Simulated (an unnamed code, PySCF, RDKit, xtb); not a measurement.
# C4H11Sb: a search for the lowest isomer, part 2 of 2

Only the formula C4H11Sb is given. Aim: find the structure of lowest free energy at 298.15 K, then its properties.

xtb, the unnamed code and PySCF; isolated molecules.

## 10. c569a at MP2/def2-TZVPP

Contents of input.yaml:

```yaml
crystal:
  periodic: [false, false, false]
  atoms:
    - {symbol: C, position_ang: [-2.585976, 0.559990, -1.721472]}
    - {symbol: C, position_ang: [-1.258824, 1.225790, -1.382147]}
    - {symbol: C, position_ang: [0.587360, -1.051830, -2.643921]}
    - {symbol: C, position_ang: [1.877527, 1.706614, -1.710684]}
    - {symbol: Sb, position_ang: [0.229286, 1.072731, -2.990721]}
    - {symbol: H, position_ang: [-3.050689, 1.005455, -2.616725]}
    - {symbol: H, position_ang: [-2.464065, -0.518261, -1.918119]}
    - {symbol: H, position_ang: [-3.311759, 0.657023, -0.895559]}
    - {symbol: H, position_ang: [-0.798764, 0.777130, -0.484866]}
    - {symbol: H, position_ang: [-1.394852, 2.301087, -1.174795]}
    - {symbol: H, position_ang: [0.672570, -1.246718, -1.563824]}
    - {symbol: H, position_ang: [1.519685, -1.356345, -3.142816]}
    - {symbol: H, position_ang: [-0.238843, -1.648183, -3.058834]}
    - {symbol: H, position_ang: [1.846507, 1.157101, -0.757572]}
    - {symbol: H, position_ang: [1.801004, 2.786048, -1.511277]}
    - {symbol: H, position_ang: [2.837202, 1.511045, -2.212016]}
basis:
  gaussian: {orbitals: def2-TZVPP}
correlation: {method: mp2, frozen_orbitals: {H: 0, Sb: 4, C: 1}}
```

On the command line:

```sh
$ dft run input.yaml --threads 2 --pin off --max-ram 4350MiB --events-out events.jsonl --progress --plain --runs-dir runs
```

The log of the run, cut to the lines that bear on the results:

```text
Warning: RAYON_NUM_THREADS=2 ignored (pool sized by the plan → 2); use --threads N
Functional definition: HF
  name "HF"
[...]
2039 factors; integrals over basis functions are off by at most 1.1e-3 eV
[...]
mean field -10807.91659709 eV, -397.1836090740 hartree, gradient 2.6e-6 eV, S^2 0.000000; 0 other end points of the search recorded, 0 dependent functions left out
8 core orbitals not correlated: weight in the atoms' cores, before any rotation towards them, 1.000 or more for the frozen orbitals, at most 0.000 for the correlated occupied ones
reference -10807.91659709 eV, -397.1836090740 hartree; 21, 21 occupied and 299, 299 virtual orbitals, 2039 factors
second order -29.38735752 eV of doubles, -0.00000000 eV of singles
Total energy: -10837.30395461 eV, -398.2635745433 hartree
```

Wall time 13 s (2 threads of Arm Neoverse V2, shared host); peak memory 1.1 GiB.

## 11. c569b at CCSD(T)/def2-SVP

Contents of input.yaml:

```yaml
crystal:
  periodic: [false, false, false]
  atoms:
    - {symbol: C, position_ang: [-1.621816, -0.902432, 0.609035]}
    - {symbol: C, position_ang: [-0.309140, -0.134369, 0.581689]}
    - {symbol: C, position_ang: [-1.392360, 1.564833, -1.948893]}
    - {symbol: C, position_ang: [-0.133474, -1.325861, -2.440283]}
    - {symbol: Sb, position_ang: [0.430423, 0.502700, -1.391982]}
    - {symbol: H, position_ang: [-2.446841, -0.329691, 0.154902]}
    - {symbol: H, position_ang: [-1.548575, -1.859925, 0.069113]}
    - {symbol: H, position_ang: [-1.925327, -1.137782, 1.644367]}
    - {symbol: H, position_ang: [-0.377099, 0.794848, 1.174177]}
    - {symbol: H, position_ang: [0.506914, -0.725805, 1.031422]}
    - {symbol: H, position_ang: [-1.504753, 2.463807, -1.324105]}
    - {symbol: H, position_ang: [-2.275014, 0.920214, -1.824046]}
    - {symbol: H, position_ang: [-1.323119, 1.878143, -3.001367]}
    - {symbol: H, position_ang: [0.468492, -2.170303, -2.071637]}
    - {symbol: H, position_ang: [-1.201020, -1.545418, -2.291825]}
    - {symbol: H, position_ang: [0.062856, -1.200969, -3.515636]}
basis:
  gaussian:
    orbitals: def2-SVP
correlation:
  method: ccsd_t
  frozen_orbitals: {H: 0, Sb: 4, C: 1}
```

On the command line:

```sh
$ dft run input.yaml --threads 2 --pin off --max-ram 4350MiB --events-out events.jsonl --progress --plain --runs-dir runs
```

The log of the run, cut to the lines that bear on the results:

```text
Warning: RAYON_NUM_THREADS=2 ignored (pool sized by the plan → 2); use --threads N
Functional definition: HF
  name "HF"
[...]
1495 factors; integrals over basis functions are off by at most 1.3e-3 eV
[...]
mean field -10802.80704686 eV, -396.9958365664 hartree, gradient 8.0e-6 eV, S^2 0.000000; 0 other end points of the search recorded, 0 dependent functions left out
8 core orbitals not correlated: weight in the atoms' cores, before any rotation towards them, 1.000 or more for the frozen orbitals, at most 0.000 for the correlated occupied ones
reference -10802.80704686 eV, -396.9958365664 hartree; 21, 21 occupied and 108, 108 virtual orbitals, 1495 factors
second order -19.40076931 eV of doubles, -0.00000000 eV of singles
cycle   1  -20.66696064 eV  change    -1.3e0 eV  update   9.8e-2
[...]
cycle   8  -21.34903614 eV  change    2.7e-5 eV  update   3.9e-5
perturbative correction -0.66827265 eV, -0.0245585670 hartree
Total energy: -10824.82435565 eV, -397.8049577407 hartree
```

Run time: 45 s. Hardware: 2 threads of Arm Neoverse V2, shared host; peak memory 1.2 GiB.

## 12. Free energies and the winner

Energies in kcal/mol from c569a; G adds the thermal terms to the CCSD(T)/def2-SVP + MP2/def2-TZVPP - MP2/def2-SVP energy. The columns left of the relaxed level are at the tight-binding geometries.

| label | SMILES | spin | GFN2-xTB | HF/STO-3G | r2SCAN-D4/def2-SVP | r2SCAN-D4/def2-SVP, relaxed | HF/def2-SVP | MP2/def2-SVP | CCSD(T)/def2-SVP + MP2/def2-TZVPP - MP2/def2-SVP | G | share at equilibrium | T1 |
| --- | --- | --- | --- | --- | --- | --- | --- | --- | --- | --- | --- | --- |
| c569a | C[CH2][Sb]([CH3])[CH3] | singlet | 0.0 | 0.0 | 0.0 | 0.0 | 0.0 | 0.0 | 0.0 | 0.0 | 52.2 % | 0.009 |
| c569b | C[CH2][Sb]([CH3])[CH3] | singlet | 0.8 | 0.7 | 0.2 | 0.1 | 0.7 | 0.2 | 0.3 | 0.1 | 47.7 % | 0.009 |
| c841a | [CH3][SbH][CH](C)C | singlet | -1.9 | 10.2 | 2.9 | 2.8 | 2.7 | 2.0 | 5.2 | 5.3 | < 0.1 % | 0.009 |
| c547d | CC[CH2][SbH][CH3] | singlet | -1.5 | 8.5 | 3.0 | 2.9 | 2.2 | 2.6 | 5.6 | 6.0 | < 0.1 % | 0.009 |

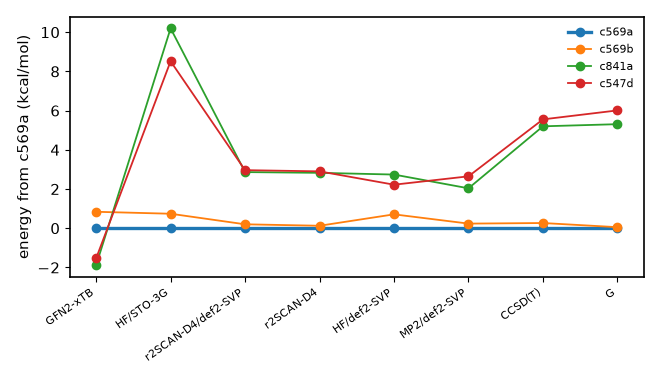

The finalists at each level, measured from c569a.

Lowest found: c569a, `C[CH2][Sb]([CH3])[CH3]`, a singlet of point group C1. Bond lengths: C1–C2 1.523 Å, C2–Sb5 2.197 Å, C3–Sb5 2.182 Å, C4–Sb5 2.181 Å, C1–H6 1.103 Å, C1–H7 1.103 Å, C1–H8 1.104 Å, C2–H9 1.104 Å, C2–H10 1.104 Å, C3–H11 1.101 Å, C3–H12 1.100 Å, C3–H13 1.100 Å, C4–H14 1.101 Å, C4–H15 1.100 Å, C4–H16 1.100 Å. Some angles: C1–C2–Sb5 113.4°, C2–Sb5–C3 93.6°, C2–Sb5–C4 93.6°, C3–Sb5–C4 93.8°, C1–C2–H9 111.5°, C1–C2–H10 111.1°, Sb5–C2–H9 106.5°, Sb5–C2–H10 106.8°, C2–C1–H6 111.8°, C2–C1–H7 111.8°.

```xyz
16

C    -2.5860    0.5600   -1.7215
C    -1.2588    1.2258   -1.3821
C     0.5874   -1.0518   -2.6439
C     1.8775    1.7066   -1.7107
Sb    0.2293    1.0727   -2.9907
H    -3.0507    1.0055   -2.6167
H    -2.4641   -0.5183   -1.9181
H    -3.3118    0.6570   -0.8956
H    -0.7988    0.7771   -0.4849
H    -1.3949    2.3011   -1.1748
H     0.6726   -1.2467   -1.5638
H     1.5197   -1.3563   -3.1428
H    -0.2388   -1.6482   -3.0588
H     1.8465    1.1571   -0.7576
H     1.8010    2.7860   -1.5113
H     2.8372    1.5110   -2.2120
```

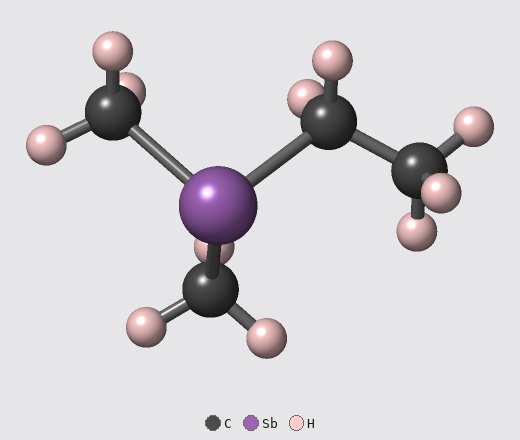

The lowest structure found, seen from a chosen angle (carbon dark grey, antimony purple, hydrogen pink).

## 13. Density, orbitals and dipole (PBE0/def2-SVPD)

Contents of input.yaml:

```yaml
crystal:
  periodic: [false, false, false]
  atoms:
    - symbol: C
      position_ang: [-2.585976, 0.559990, -1.721472]
    - symbol: C
      position_ang: [-1.258824, 1.225790, -1.382147]
    - symbol: C
      position_ang: [0.587360, -1.051830, -2.643921]
    - symbol: C
      position_ang: [1.877527, 1.706614, -1.710684]
    - symbol: Sb
      position_ang: [0.229286, 1.072731, -2.990721]
    - symbol: H
      position_ang: [-3.050689, 1.005455, -2.616725]
    - symbol: H
      position_ang: [-2.464065, -0.518261, -1.918119]
    - symbol: H
      position_ang: [-3.311759, 0.657023, -0.895559]
    - symbol: H
      position_ang: [-0.798764, 0.777130, -0.484866]
    - symbol: H
      position_ang: [-1.394852, 2.301087, -1.174795]
    - symbol: H
      position_ang: [0.672570, -1.246718, -1.563824]
    - symbol: H
      position_ang: [1.519685, -1.356345, -3.142816]
    - symbol: H
      position_ang: [-0.238843, -1.648183, -3.058834]
    - symbol: H
      position_ang: [1.846507, 1.157101, -0.757572]
    - symbol: H
      position_ang: [1.801004, 2.786048, -1.511277]
    - symbol: H
      position_ang: [2.837202, 1.511045, -2.212016]
basis:
  gaussian: {orbitals: def2-SVPD}
hamiltonian: {xc: {name: PBE0}}
output: {forces: true, orbitals: {seedname: orbitals}}
```

On the command line:

```sh
$ dft run input.yaml --threads 2 --pin off --max-ram 4350MiB --events-out events.jsonl --progress --plain --runs-dir runs
```

The log of the run, cut to the lines that bear on the results:

```text
Warning: RAYON_NUM_THREADS=2 ignored (pool sized by the plan → 2); use --threads N
Functional definition: PBE0
  name "PBE0"
[...]
1796 factors; their error is unknown
[...]
mean field -10856.90926041 eV, -398.9840562425 hartree, gradient 1.5e-5 eV, S^2 0.000000; 0 other end points of the search recorded, 0 dependent functions left out
[...]
reference -10856.90930138 eV, -398.9840577483 hartree; 29, 29 occupied and 171, 171 virtual orbitals, 1796 factors
[...]
Atom 11 at     1.519685    -1.356345    -3.142816 Å, force    -0.063071     0.008792     0.045206 eV/Å
Atom 12 at    -0.238843    -1.648183    -3.058834 Å, force     0.053366     0.027212     0.038841 eV/Å
Atom 13 at     1.846507     1.157101    -0.757572 Å, force     0.005470     0.030390    -0.051010 eV/Å
Atom 14 at     1.801004     2.786048    -1.511277 Å, force     0.012055    -0.068264     0.005211 eV/Å
Atom 15 at     2.837202     1.511045    -2.212016 Å, force    -0.052822     0.008392     0.047849 eV/Å
Dipole moment:    -0.003426    -0.035436     0.132469 e Å
```

Run time: 8.4 s. Hardware: 2 threads of Arm Neoverse V2, shared host; peak memory 0.63 GiB.

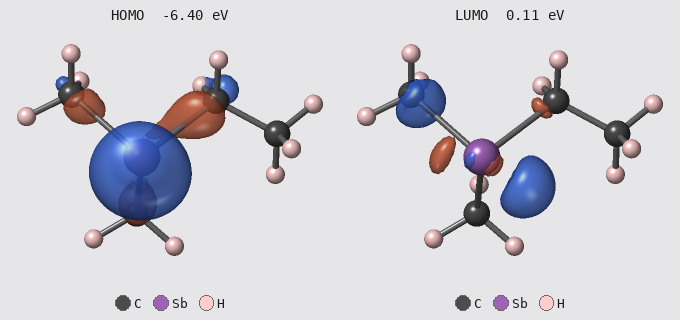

Frontier orbitals of this run, surfaces at ±0.2 Å^-3/2.

## 14. Frequencies after a tight-binding relaxation (GFN2-xTB)

Contents of start.xyz:

```xyz
16
c569a
C     -2.585976     0.559990    -1.721472
C     -1.258824     1.225790    -1.382147
C      0.587360    -1.051830    -2.643921
C      1.877527     1.706614    -1.710684
Sb     0.229286     1.072731    -2.990721
H     -3.050689     1.005455    -2.616725
H     -2.464065    -0.518261    -1.918119
H     -3.311759     0.657023    -0.895559
H     -0.798764     0.777130    -0.484866
H     -1.394852     2.301087    -1.174795
H      0.672570    -1.246718    -1.563824
H      1.519685    -1.356345    -3.142816
H     -0.238843    -1.648183    -3.058834
H      1.846507     1.157101    -0.757572
H      1.801004     2.786048    -1.511277
H      2.837202     1.511045    -2.212016
```

On the command line:

```sh
$ xtb start.xyz --gfn 2 --ohess tight
```

The log of the run, cut to the lines that bear on the results:

```text
[...]
         ::                     SUMMARY                     ::
         :::::::::::::::::::::::::::::::::::::::::::::::::::::
         :: total energy             -16.355385263159 Eh    ::
         :: gradient norm              0.000556735275 Eh/a0 ::
         :: HOMO-LUMO gap              4.968283771584 eV    ::
         ::.................................................::
         :: SCC energy               -16.573391693159 Eh    ::
         :: -> isotropic ES            0.015256912897 Eh    ::
         :: -> anisotropic ES          0.004753975915 Eh    ::
         :: -> anisotropic XC          0.008779608188 Eh    ::
         :: -> dispersion             -0.010155617749 Eh    ::
         :: repulsion energy           0.218006430001 Eh    ::
         :: add. restraining           0.000000000000 Eh    ::
         :: total charge               0.000000000000 e     ::
         :::::::::::::::::::::::::::::::::::::::::::::::::::::
[...]
          | TOTAL ENERGY              -16.355385263159 Eh   |
          | TOTAL ENTHALPY            -16.209559772516 Eh   |
          | TOTAL FREE ENERGY         -16.254952907107 Eh   |
          | GRADIENT NORM               0.000556681422 Eh/α |
[...]
```

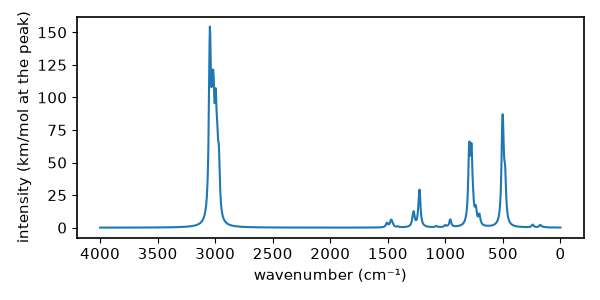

Harmonic infrared spectrum, unscaled, lines broadened by 10 cm⁻¹.

## 15. Electronic excitations (TD-PBE0/def2-SVPD)

An in-house driver calls PySCF's response routines at TD-PBE0/def2-SVPD; it has no typed input.

The log of the run:

```text
coarse grid: 55944 points
cycle   1  E = -396.7513721677  dE = -2.384e+01  |g| = 2.997e+00  |ddm| = 1.643e+01
cycle   2  E = -394.0085349095  dE =  2.743e+00  |g| = 4.211e+00  |ddm| = 5.709e+01
cycle   3  E = -398.9351934323  dE = -4.927e+00  |g| = 3.688e-01  |ddm| = 5.543e+01
cycle   4  E = -398.9522522645  dE = -1.706e-02  |g| = 3.329e-01  |ddm| = 1.107e+00
cycle   5  E = -398.9824066426  dE = -3.015e-02  |g| = 7.400e-02  |ddm| = 4.693e-01
cycle   6  E = -398.9840380481  dE = -1.631e-03  |g| = 1.479e-02  |ddm| = 1.260e-01
cycle   7  E = -398.9840907317  dE = -5.268e-05  |g| = 7.405e-03  |ddm| = 3.174e-02
cycle   8  E = -398.9841054514  dE = -1.472e-05  |g| = 1.963e-03  |ddm| = 1.082e-02
cycle   9  E = -398.9841065407  dE = -1.089e-06  |g| = 4.270e-04  |ddm| = 3.433e-03
final grid: 117968 points
cycle  10  E = -398.9841296974  dE = -1.165e-07  |g| = 5.097e-04  |ddm| = 7.800e-03
cycle  11  E = -398.9841296470  dE =  5.040e-08  |g| = 6.624e-04  |ddm| = 1.447e-03
cycle  12  E = -398.9841297690  dE = -1.220e-07  |g| = 6.231e-05  |ddm| = 7.814e-04
cycle  13  E = -398.9841297700  dE = -1.050e-09  |g| = 9.314e-06  |ddm| = 8.856e-05
cycle  14  E = -398.9841297700  dE = -2.171e-11  |g| = 4.548e-06  |ddm| = 2.054e-05
converged SCF energy = -398.9841297700

Static polarisability (au): isotropic 97.954, principal 87.950 96.841 109.071

Singlet excitations
state   eV       nm        f      main configurations
  1   5.5467    223.5   0.11579   H->L 0.86, H->L+1 0.10
  2   5.6621    219.0   0.15866   H->L+1 0.85, H->L 0.10
  3   6.1257    202.4   0.00861   H->L+2 0.97
  4   6.5922    188.1   0.24630   H->L+3 0.91
  5   6.7066    184.9   0.04000   H-1->L 0.68, H-1->L+1 0.15
  6   6.8892    180.0   0.10441   H-1->L+1 0.59, H-1->L 0.12, H->L+4 0.09
  7   7.0864    175.0   0.02195   H->L+4 0.51, H-2->L+1 0.20, H-2->L 0.12
  8   7.2311    171.5   0.11817   H->L+4 0.34, H-2->L+1 0.28, H-2->L 0.16

Triplet excitations (Tamm-Dancoff, eV): 4.5118 4.5869 5.8627
```

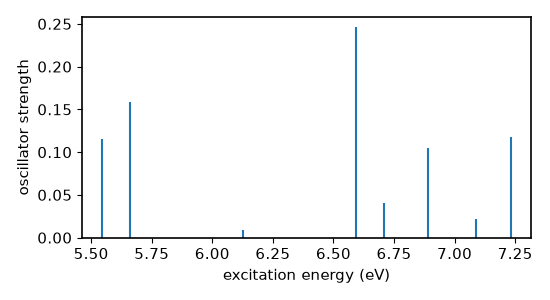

Vertical excitations as sticks.

The roots found:

| excited state | energy (eV) | strength |
| --- | --- | --- |
| 1 | 5.547 | 0.1158 |
| 2 | 5.662 | 0.1587 |
| 3 | 6.126 | 0.0086 |
| 4 | 6.592 | 0.2463 |
| 5 | 6.707 | 0.0400 |
| 6 | 6.889 | 0.1044 |
| 7 | 7.086 | 0.0220 |
| 8 | 7.231 | 0.1182 |

## 16. The cation at the same geometry (PBE0/def2-SVPD)

Contents of input.yaml:

```yaml
basis:
  gaussian:
    orbitals: def2-SVPD
crystal:
  periodic: [false, false, false]
  atoms:
    - {symbol: C, position_ang: [-2.585976, 0.559990, -1.721472]}
    - {symbol: C, position_ang: [-1.258824, 1.225790, -1.382147]}
    - {symbol: C, position_ang: [0.587360, -1.051830, -2.643921]}
    - {symbol: C, position_ang: [1.877527, 1.706614, -1.710684]}
    - {symbol: Sb, position_ang: [0.229286, 1.072731, -2.990721]}
    - {symbol: H, position_ang: [-3.050689, 1.005455, -2.616725]}
    - {symbol: H, position_ang: [-2.464065, -0.518261, -1.918119]}
    - {symbol: H, position_ang: [-3.311759, 0.657023, -0.895559]}
    - {symbol: H, position_ang: [-0.798764, 0.777130, -0.484866]}
    - {symbol: H, position_ang: [-1.394852, 2.301087, -1.174795]}
    - {symbol: H, position_ang: [0.672570, -1.246718, -1.563824]}
    - {symbol: H, position_ang: [1.519685, -1.356345, -3.142816]}
    - {symbol: H, position_ang: [-0.238843, -1.648183, -3.058834]}
    - {symbol: H, position_ang: [1.846507, 1.157101, -0.757572]}
    - {symbol: H, position_ang: [1.801004, 2.786048, -1.511277]}
    - {symbol: H, position_ang: [2.837202, 1.511045, -2.212016]}
total_charge: 1
magnetization:
  spin_polarized: true
  initial_magnetization: 1
hamiltonian:
  xc: pbe0
```

On the command line:

```sh
$ dft run input.yaml --threads 2 --pin off --max-ram 4350MiB --events-out events.jsonl --progress --plain --runs-dir runs
```

The log of the run, cut to the lines that bear on the results:

```text
Warning: RAYON_NUM_THREADS=2 ignored (pool sized by the plan → 2); use --threads N
Functional definition: PBE0
  name "PBE0"
[...]
1796 factors; their error is unknown
[...]
mean field -10848.64436707 eV, -398.6803270145 hartree, gradient 6.1e-5 eV, S^2 0.753118; 2 other end points of the search recorded, 0 dependent functions left out
reference -10848.64440363 eV, -398.6803283581 hartree; 29, 28 occupied and 171, 172 virtual orbitals, 1796 factors
Total energy: -10848.64440363 eV, -398.6803283581 hartree
```

It took 14 s on 2 threads of Arm Neoverse V2, shared host; peak memory 0.79 GiB.

Difference from the parent: 8.26 eV.

## 17. The anion at the same geometry (PBE0/def2-SVPD)

input.yaml: that of step 16 with these lines changed.

```diff
@@ -1,4 +1 @@
-basis:
-  gaussian:
-    orbitals: def2-SVPD
 crystal:
@@ -22,3 +19,9 @@
     - {symbol: H, position_ang: [2.837202, 1.511045, -2.212016]}
-total_charge: 1
+basis:
+  gaussian:
+    orbitals: def2-SVPD
+scf:
+  lower_state_search: off
+hamiltonian:
+  xc: pbe0
 magnetization:
@@ -26,3 +29,2 @@
   initial_magnetization: 1
-hamiltonian:
-  xc: pbe0
+total_charge: -1
```

On the command line:

```sh
$ dft run input.yaml --threads 2 --pin off --max-ram 4350MiB --events-out events.jsonl --progress --plain --runs-dir runs
```

The log of the run, cut to the lines that bear on the results:

```text
Warning: RAYON_NUM_THREADS=2 ignored (pool sized by the plan → 2); use --threads N
Functional definition: PBE0
  name "PBE0"
[...]
1796 factors; their error is unknown
[...]
mean field -10855.50947523 eV, -398.9326150861 hartree, gradient 3.3e-6 eV, S^2 0.752408; 0 other end points of the search recorded, 0 dependent functions left out
reference -10855.50952203 eV, -398.9326168058 hartree; 30, 29 occupied and 170, 171 virtual orbitals, 1796 factors
Total energy: -10855.50952203 eV, -398.9326168058 hartree
Checks for a lower state left out: stability, starts, cluster_reference, orbital_swaps, neighbouring_geometries, increment
```

Wall time 12 s (2 threads of Arm Neoverse V2, shared host); peak memory 0.71 GiB.

Parent less the species with the added electron: -1.40 eV. The extra electron isn't bound at this geometry, so the number measures the basis, not the molecule.

## 18. The triplet at the same geometry (PBE0/def2-SVPD)

Contents of input.yaml:

```yaml
crystal:
  periodic: [false, false, false]
  atoms:
    - symbol: C
      position_ang: [-2.585976, 0.559990, -1.721472]
    - symbol: C
      position_ang: [-1.258824, 1.225790, -1.382147]
    - symbol: C
      position_ang: [0.587360, -1.051830, -2.643921]
    - symbol: C
      position_ang: [1.877527, 1.706614, -1.710684]
    - symbol: Sb
      position_ang: [0.229286, 1.072731, -2.990721]
    - symbol: H
      position_ang: [-3.050689, 1.005455, -2.616725]
    - symbol: H
      position_ang: [-2.464065, -0.518261, -1.918119]
    - symbol: H
      position_ang: [-3.311759, 0.657023, -0.895559]
    - symbol: H
      position_ang: [-0.798764, 0.777130, -0.484866]
    - symbol: H
      position_ang: [-1.394852, 2.301087, -1.174795]
    - symbol: H
      position_ang: [0.672570, -1.246718, -1.563824]
    - symbol: H
      position_ang: [1.519685, -1.356345, -3.142816]
    - symbol: H
      position_ang: [-0.238843, -1.648183, -3.058834]
    - symbol: H
      position_ang: [1.846507, 1.157101, -0.757572]
    - symbol: H
      position_ang: [1.801004, 2.786048, -1.511277]
    - symbol: H
      position_ang: [2.837202, 1.511045, -2.212016]
basis:
  gaussian:
    orbitals: def2-SVPD
magnetization:
  spin_polarized: true
  initial_magnetization: 2
hamiltonian:
  xc: {name: PBE0}
```

On the command line:

```sh
$ dft run input.yaml --threads 2 --pin off --max-ram 4350MiB --events-out events.jsonl --progress --plain --runs-dir runs
```

The log of the run, cut to the lines that bear on the results:

```text
Warning: RAYON_NUM_THREADS=2 ignored (pool sized by the plan → 2); use --threads N
Functional definition: PBE0
  name "PBE0"
[...]
1796 factors; their error is unknown
[...]
mean field -10852.39386930 eV, -398.8181186801 hartree, gradient 8.0e-6 eV, S^2 2.005722; 5 other end points of the search recorded, 0 dependent functions left out
reference -10852.39391549 eV, -398.8181203776 hartree; 30, 28 occupied and 170, 172 virtual orbitals, 1796 factors
Total energy: -10852.39391549 eV, -398.8181203776 hartree
```

It took 39 s on 2 threads of Arm Neoverse V2, shared host; peak memory 1.1 GiB.

It lies 4.52 eV above the singlet.

## 19. What came out

This closing draws on all 2 parts.

| quantity | value |
| --- | --- |
| lowest structure found | C[CH2][Sb]([CH3])[CH3], singlet, C1 |
| next finalist | C[CH2][Sb]([CH3])[CH3], singlet, 0.1 kcal/mol higher in G |
| share at equilibrium, among the finalists | 52.2 % |
| funnel | 57 starts, 54 minima at GFN2-xTB, 17 screening runs, 6 relaxed, 4 ranked |
| harmonic wavenumbers, lowest and highest (r2SCAN-D4/def2-SVP) | 49 and 3162 cm⁻¹ |
| rotational constants, same geometry | 0.1191, 0.06295, 0.0563 cm⁻¹ |
| dipole moment (PBE0/def2-SVPD) | 0.66 D |
| HOMO energy (PBE0/def2-SVPD) | -6.40 eV |
| LUMO energy (PBE0/def2-SVPD) | 0.11 eV |
| HOMO–LUMO gap (PBE0/def2-SVPD) | 6.51 eV |
| lowest excitation (TD-PBE0/def2-SVPD) | 5.55 eV (f = 0.116) |
| strongest of the states computed, same level | 6.59 eV (f = 0.246) |
| lowest triplet excitation, same level, Tamm-Dancoff | 4.51 eV |
| vertical ionisation energy | 8.26 eV |
| vertical electron affinity | -1.40 eV (unbound: the value depends on the basis) |
| vertical triplet less singlet | +4.52 eV |

**Reading.** The lowest structure found is `C[CH2][Sb]([CH3])[CH3]`. The next finalist is drawn with the same bonds. At 0.1 kcal/mol the two aren't resolved. HF/STO-3G, r2SCAN-D4/def2-SVP, r2SCAN-D4/def2-SVP, relaxed, HF/def2-SVP and MP2/def2-SVP already put its bonding pattern lowest among the structures in one piece; GFN2-xTB favours the singlet C[C](C)(C)[SbH2] (c255a, not a finalist). Spin-orbit coupling, which matters for elements this heavy, is left out. 8 minima inside the window were never screened. Lowest found is not proven lowest: the search is finite, and each finalist counts with one conformer. Patterns outside the rules of the enumeration were met only by chance.
